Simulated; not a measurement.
# Ca(111) slab, 5 layers: vibrational entropy S against temperature, fitted and tested on a withheld row

System: Ca(111) slab, 5 layers, 5 Ca in the cell. Cell as run: a = 3.807, b = 3.807, c = 49.203 Å, angles 90.0, 90.0, 120.0°, 5 atoms. From the study “Lattice dynamics of Ca(111) slab, 5 layers”.

Method: DFT LDA, scalar-relativistic, plane waves, PAW. Settings shared by all rows: cutoff 420 eV, 9×9×1 k-mesh, 3×3×1 q-mesh, Methfessel-Paxton occupations, smearing width 0.15 eV. Values taken over the cell's volume include its vacuum. The program's warnings: symmetry narrowed by fft grid. In a sheet or slab the interpolated bending branch near Γ is rough, since the rotational sum rule isn't imposed. The starting cell was built on a prototype and not taken from a measurement. These are harmonic frequencies at zero temperature: anharmonic shifts, linewidths and thermal expansion are left out.

Harmonic thermodynamic functions per atom, from the density of states. Interpolated from a 3×3×1 q mesh.

Computed values, one withheld:

```
temperature (K)  vibrational entropy S (J/mol-atom/K)
              0                                  0.00
            100                                 17.26
            200                                 32.52
            300                                 42.22
            400                                 49.25
            500                                 54.75
            600                                     ?
            700                                 63.08
            800                                 66.40
            900                                 69.32
           1000                                 71.94
```

Q: What vibrational entropy S should the row at temperature = 600 K hold? Fit a suitable law to the other rows.

**Law.** At high temperature the harmonic entropy is S = 3R [ln(T/θ₀) + 1] + b/T², with kθ₀ the geometric mean of ħω, so S − 3R ln T is a straight line in 1/T² (3R = 24.943 J/(mol K), T in K). Only rows from 300 K up are used. In symbols, S − 3R ln T = c0 + c1 (10⁴/T²), with vibrational entropy S in J/mol-atom/K.

**Fit.** Least squares on 7 rows: the means are 0.0388556 for 10⁴/T² and -100.271 for S − 3R ln T; the sums about the means are Sxx = 0.00819644 and Sxy = 0.025017. So c1 = Sxy/Sxx = 3.0522 and c0 = -100.271 − c1 × 0.0388556 = -100.389.

```
temperature (K)    10⁴/T²  S − 3R ln T  computed     fit  computed − fit
            300   0.11111    -100.0517     42.22  42.222          -0.002
            400    0.0625    -100.1975     49.25  49.249           0.001
            500      0.04    -100.2635     54.75  54.747           0.003
            700  0.020408    -100.3262     63.08  63.080           0.000
            800  0.015625    -100.3369     66.40  66.396           0.004
            900  0.012346    -100.3549     69.32  69.324          -0.004
           1000      0.01    -100.3629     71.94  71.944          -0.004
```

The intercept is 3R (1 − ln θ₀), so θ₀ = exp(1 − c0/3R) = 152 K, or 106 cm⁻¹.

**Prediction.** At temperature = 600 K, 10⁴/T² = 0.027778, the fit gives S − 3R ln T = -100.3042, so the law predicts 59.257 J/mol-atom/K. The computed value is 59.26 J/mol-atom/K, within one unit of its last digit of the prediction. The row lies between fitted rows, so this is an interpolation.

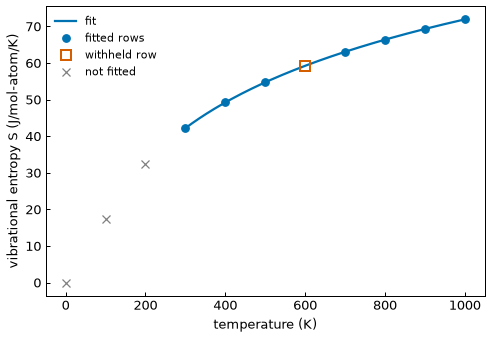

The rows, the fitted law and the withheld row.

The run (DFPT phonons, LDA, Ca, 5 atoms, k-mesh 9×9×1, cutoff 420 eV, q-mesh 3×3×1) took 14 min on 8 threads of Arm Neoverse V2, shared host.

[Logs are printed without paths, hosts, clocks, repeated set-up lines and the standing remarks that a program may print on its own settings, such as how far it seeks lower states.]

[Hosts, paths, dates, database ids (printed as entryN), source tags and the programs' standing remarks are cut or masked in the printed files.]
